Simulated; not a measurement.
AlBH2OF2 (SMILES O[B](F)[AlH][F]): the energy, rung by rung

The species is AlBH2OF2 (7 atoms), meant as a singlet with charge 0. SMILES: `O[B](F)[AlH][F]`. The shape was relaxed beforehand at r2SCAN/def2-SVP. This is one conformer, not always the lowest.

Quantity: the adiabatic electron affinity (to the doublet anion, shapes relaxed at r2SCAN/def2-SVP, no zero-point term), in eV. The values are calculated.

The electron affinity is E(neutral) − E(anion): positive where the electron is bound.

| level | kind | program | value (eV) | less CCSD(T)/def2-SVP | CPU time (all runs) |
| --- | --- | --- | --- | --- | --- |
| SVWN5/def2-SVP | LDA | unnamed code | 0.60 | +0.39 | 2.6 s |
| PBE/def2-SVP | GGA | unnamed code | 0.51 | +0.30 | 5.1 s |
| r2SCAN/def2-SVP | meta-GGA | unnamed code | 0.62 | +0.41 | 12 s |
| B3LYP/def2-SVP | global hybrid | unnamed code | 0.45 | +0.24 | 7.1 s |
| CAM-B3LYP/def2-SVP | range-separated hybrid | unnamed code | 0.44 | +0.23 | 7.9 s |
| RPA@PBE/def2-SVP | RPA | unnamed code | 0.34 | +0.13 | 7.4 s |
| MP2/def2-SVP | perturbation theory | unnamed code | 0.15 | -0.06 | 2.3 s |
| CCSD(T)/def2-SVP | coupled cluster or CI | unnamed code | 0.21 | 0.00 | 37 s |

Differences are taken from CCSD(T)/def2-SVP for orientation; it has basis-set and higher-order errors of its own. Sets without diffuse functions describe the anion poorly, and affinities from them come out too low, at high levels too. The values span 0.15 to 0.62 eV. In so small a basis fixed costs decide the times, and correlated methods can beat functionals. CPU times are rough (shared hosts).

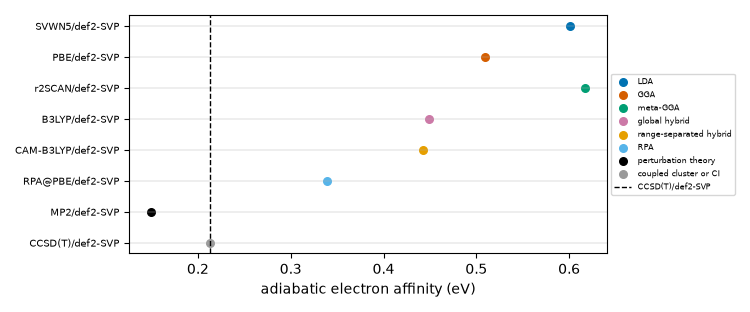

The values of the table, level by level.

Hardware for the timed runs behind this: one thread of Arm Neoverse V1. The machines were shared with other jobs. The program was a development build.
